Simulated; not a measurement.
# C2H3F: frequency calculation

System: C2H3F, SMILES C=CF.
Method: CCSD(T)/cc-pVDZ, RHF.

The geometry was optimised with CCSD(T)/cc-pVDZ. Figures and captions count atoms from 1; the log counts them from 0 in places.

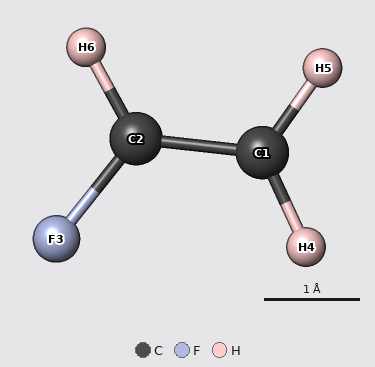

The input geometry (ball-and-stick view, seen on its broad side; atoms are numbered from 1 in the order of the input). Bond lengths as drawn: C–C 1.34 Å, C–F 1.35 Å and C–H 1.09 to 1.10 Å.

Input file
```yaml
crystal:
  periodic: [false, false, false]
  atoms:
    - symbol: C
      position_ang: [-0.546199, 0.079056, -0.450774]
    - symbol: C
      position_ang: [0.500352, -0.019415, 0.385149]
    - symbol: F
      position_ang: [0.979278, -1.209264, 0.806420]
    - symbol: H
      position_ang: [-1.057050, -0.814321, -0.826757]
    - symbol: H
      position_ang: [-0.892505, 1.070200, -0.760074]
    - symbol: H
      position_ang: [1.058124, 0.829644, 0.799736]
basis:
  gaussian: {orbitals: cc-pVDZ}
correlation: {method: ccsd_t}
accuracy: high
scf: {omitted_lower_state_checks: [cluster_reference]}
phonons: {temperatures: {t_min: 298.15, t_max: 298.15, t_step: 1}}
```

Run as:
```bash
dft run job.yaml --threads 1 --pin off --max-ram 3480MiB --events-out events.jsonl --progress --plain --runs-dir runs
```

Output
```
Functional definition: HF
  name "HF"
  exchange = exact_x
  correlation = 0
these checks for a lower state are left out or cut short: cluster_reference
1335 factors; integrals over basis functions are off by at most 1.8e-9 eV
mean field evaluation 1: about -4811.9479 eV, gradient 2.5e1 eV
mean field evaluation 2: about -4811.9482 eV, gradient 2.5e1 eV
mean field evaluation 4: about -4813.4949 eV, gradient 2.7e0 eV
mean field evaluation 8: about -4813.5219 eV, gradient 3.0e-4 eV
mean field -4813.52194912 eV, -176.8936689078 hartree, gradient 9.4e-8 eV, S^2 0.000000; 0 other end points of the search recorded, 0 dependent functions left out; unrestricted orbitals would lower it
3 core orbitals not correlated: weight in the atoms' cores, before any rotation towards them, 1.000 or more for the frozen orbitals, at most 0.000 for the correlated occupied ones
reference -4813.52194912 eV, -176.8936689078 hartree; 9, 9 occupied and 45, 45 virtual orbitals, 1335 factors
second order -12.37175730 eV of doubles, -0.00000000 eV of singles
cycle   1  -12.69180020 eV  change   -3.2e-1 eV  update   8.1e-2
cycle   2  -13.00654050 eV  change   -3.1e-1 eV  update   2.7e-2
cycle   3  -13.10272522 eV  change   -9.6e-2 eV  update   1.5e-2
cycle   4  -13.10181622 eV  change    9.1e-4 eV  update   3.5e-3
cycle   5  -13.10123711 eV  change    5.8e-4 eV  update   1.3e-3
cycle   6  -13.10165870 eV  change   -4.2e-4 eV  update   3.0e-4
cycle   7  -13.10157360 eV  change    8.5e-5 eV  update   8.1e-5
cycle   8  -13.10155714 eV  change    1.6e-5 eV  update   2.6e-5
cycle   9  -13.10155972 eV  change   -2.6e-6 eV  update   1.0e-5
cycle  10  -13.10155896 eV  change    7.6e-7 eV  update   4.1e-6
cycle  11  -13.10155832 eV  change    6.4e-7 eV  update   1.6e-6
cycle  12  -13.10155834 eV  change   -1.9e-8 eV  update   5.2e-7
cycle  13  -13.10155874 eV  change   -4.0e-7 eV  update   1.7e-7
cycle  14  -13.10155884 eV  change   -1.1e-7 eV  update   6.8e-8
cycle  15  -13.10155887 eV  change   -2.7e-8 eV  update   2.8e-8
cycle  16  -13.10155928 eV  change   -4.1e-7 eV  update   1.2e-7
cycle  17  -13.10155932 eV  change   -4.1e-8 eV  update   3.0e-8
cycle  18  -13.10155934 eV  change   -1.4e-8 eV  update   8.7e-9
cycle  19  -13.10155934 eV  change   -3.7e-9 eV  update   3.1e-9
cycle  20  -13.10155934 eV  change  -8.8e-10 eV  update  9.1e-10
perturbative correction -0.36761829 eV, -0.0135097230 hartree
the calculation of the forces begins
these checks for a lower state are left out or cut short: starts, cluster_reference, orbital_swaps, neighbouring_geometries, increment
1335 factors; integrals over basis functions are off by at most 1.8e-9 eV
mean field evaluation 16: about -4813.5249 eV, gradient 1.6e-2 eV
mean field -4813.52489905 eV, -176.8937773156 hartree, gradient 1.7e-8 eV, S^2 0.000000; 0 other end points of the search recorded, 0 dependent functions left out; unrestricted orbitals would lower it
[... from here on the field's lines of each further geometry are left out, up to the last ...]
3 core orbitals not correlated: weight in the atoms' cores, before any rotation towards them, 1.000 or more for the frozen orbitals, at most 0.000 for the correlated occupied ones
reference -4813.52138268 eV, -176.8936480915 hartree; 9, 9 occupied and 45, 45 virtual orbitals, 1335 factors
second order -12.37218585 eV of doubles, -0.00000000 eV of singles
cycle   1  -12.69220005 eV  change   -3.2e-1 eV  update   8.1e-2
cycle   2  -13.00699432 eV  change   -3.1e-1 eV  update   2.7e-2
cycle   3  -13.10320656 eV  change   -9.6e-2 eV  update   1.5e-2
cycle   4  -13.10230119 eV  change    9.1e-4 eV  update   3.5e-3
cycle   5  -13.10172426 eV  change    5.8e-4 eV  update   1.3e-3
cycle   6  -13.10214588 eV  change   -4.2e-4 eV  update   3.0e-4
cycle   7  -13.10206064 eV  change    8.5e-5 eV  update   8.1e-5
cycle   8  -13.10204389 eV  change    1.7e-5 eV  update   2.6e-5
cycle   9  -13.10204642 eV  change   -2.5e-6 eV  update   1.0e-5
cycle  10  -13.10204562 eV  change    8.0e-7 eV  update   4.1e-6
cycle  11  -13.10204513 eV  change    4.8e-7 eV  update   1.6e-6
cycle  12  -13.10204544 eV  change   -3.0e-7 eV  update   5.2e-7
cycle  13  -13.10204575 eV  change   -3.1e-7 eV  update   1.6e-7
cycle  14  -13.10204581 eV  change   -6.2e-8 eV  update   6.8e-8
cycle  15  -13.10204590 eV  change   -8.7e-8 eV  update   4.2e-8
cycle  16  -13.10204596 eV  change   -5.9e-8 eV  update   2.8e-8
cycle  17  -13.10204602 eV  change   -6.3e-8 eV  update   1.4e-7
cycle  18  -13.10204600 eV  change    2.0e-8 eV  update   4.2e-8
cycle  19  -13.10204596 eV  change    4.6e-8 eV  update   1.5e-8
cycle  20  -13.10204594 eV  change    1.2e-8 eV  update   5.1e-9
cycle  21  -13.10204594 eV  change   2.2e-10 eV  update   2.6e-9
cycle  22  -13.10204594 eV  change  -6.7e-10 eV  update   1.4e-9
perturbative correction -0.36767371 eV, -0.0135117596 hartree
the calculation of the forces begins
these checks for a lower state are left out or cut short: starts, cluster_reference, orbital_swaps, neighbouring_geometries, increment
1335 factors; integrals over basis functions are off by at most 1.8e-9 eV
mean field -4813.52245974 eV, -176.8936876728 hartree, gradient 1.4e-8 eV, S^2 0.000000; 0 other end points of the search recorded, 0 dependent functions left out; unrestricted orbitals would lower it
3 core orbitals not correlated: weight in the atoms' cores, before any rotation towards them, 1.000 or more for the frozen orbitals, at most 0.000 for the correlated occupied ones
reference -4813.52245974 eV, -176.8936876728 hartree; 9, 9 occupied and 45, 45 virtual orbitals, 1335 factors
second order -12.37133372 eV of doubles, -0.00000000 eV of singles
cycle   1  -12.69140571 eV  change   -3.2e-1 eV  update   8.1e-2
cycle   2  -13.00609186 eV  change   -3.1e-1 eV  update   2.7e-2
cycle   3  -13.10224927 eV  change   -9.6e-2 eV  update   1.5e-2
cycle   4  -13.10133682 eV  change    9.1e-4 eV  update   3.5e-3
cycle   5  -13.10075657 eV  change    5.8e-4 eV  update   1.3e-3
cycle   6  -13.10117860 eV  change   -4.2e-4 eV  update   3.0e-4
cycle   7  -13.10109270 eV  change    8.6e-5 eV  update   8.1e-5
cycle   8  -13.10107631 eV  change    1.6e-5 eV  update   2.6e-5
cycle   9  -13.10107875 eV  change   -2.4e-6 eV  update   1.0e-5
cycle  10  -13.10107764 eV  change    1.1e-6 eV  update   4.1e-6
cycle  11  -13.10107718 eV  change    4.6e-7 eV  update   1.6e-6
cycle  12  -13.10107720 eV  change   -2.1e-8 eV  update   5.3e-7
cycle  13  -13.10107738 eV  change   -1.7e-7 eV  update   1.6e-7
cycle  14  -13.10107751 eV  change   -1.4e-7 eV  update   6.9e-8
cycle  15  -13.10107757 eV  change   -5.4e-8 eV  update   3.4e-8
cycle  16  -13.10107761 eV  change   -4.1e-8 eV  update   2.8e-8
cycle  17  -13.10107808 eV  change   -4.7e-7 eV  update   1.4e-7
cycle  18  -13.10107813 eV  change   -5.8e-8 eV  update   4.5e-8
cycle  19  -13.10107818 eV  change   -5.0e-8 eV  update   1.5e-8
cycle  20  -13.10107820 eV  change   -1.1e-8 eV  update   5.2e-9
cycle  21  -13.10107820 eV  change   -2.7e-9 eV  update   1.4e-9
cycle  22  -13.10107820 eV  change   -1.8e-9 eV  update  5.2e-10
cycle  23  -13.10107820 eV  change  -5.5e-10 eV  update  1.6e-10
perturbative correction -0.36756364 eV, -0.0135077145 hartree
the calculation of the forces begins
Total energy: -4826.99112675 eV, -177.3886520559 hartree
Atom 0 at    -0.546199     0.079056    -0.450774 Å, force     0.000180    -0.000155     0.000334 eV/Å
Atom 1 at     0.500352    -0.019415     0.385149 Å, force     0.001030     0.000639    -0.001051 eV/Å
Atom 2 at     0.979278    -1.209264     0.806420 Å, force     0.000479    -0.000924     0.001125 eV/Å
Atom 3 at    -1.057050    -0.814321    -0.826757 Å, force     0.000036     0.000917     0.000030 eV/Å
Atom 4 at    -0.892505     1.070200    -0.760074 Å, force    -0.001142     0.000178    -0.000603 eV/Å
Atom 5 at     1.058124     0.829644     0.799736 Å, force    -0.000583    -0.000654     0.000165 eV/Å
Dipole moment:    -0.077802     0.254952    -0.070581 e Å
Vibrations: 473.28 717.89 843.20 940.30 948.59 1177.22 1322.56 1411.61 1709.00 3183.51 3220.88 3294.50 cm⁻¹, zero-point energy 1.192886 eV
Checks for a lower state left out: cluster_reference
```

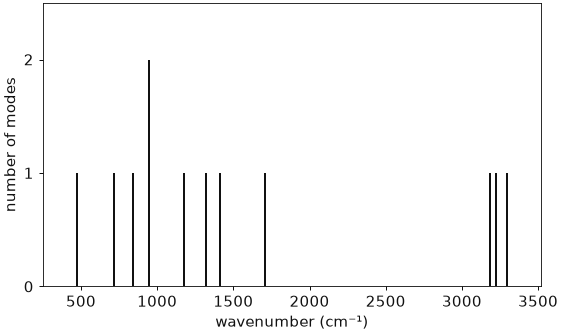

Harmonic vibrational wavenumbers from the force constants; neighbouring modes closer than 13 cm⁻¹ are counted in one stick. 12 modes from 473 to 3294 cm⁻¹, none imaginary.

Results in brief

```csv
quantity,value
outcome,converged
total energy,−177.388652 hartree
SCF energy,−176.893669 hartree
MP2 energy,−177.348323 hartree
CCSD energy,−177.375142 hartree
correlation energy,−0.494983 hartree
(T) correction,−0.013510 hartree
basis functions,57
largest force,0.002 eV/Å
T1 diagnostic,0.012
SCF solution under orbital rotations,stable within restricted orbitals
zero-point energy,0.043838 hartree
"wavenumbers, lowest and highest",473 and 3294 cm⁻¹
hardware,"1 thread of Arm Neoverse V1, 24 GiB of memory available, shared host"
wall time,8.6 min
peak memory,0.31 GiB
```
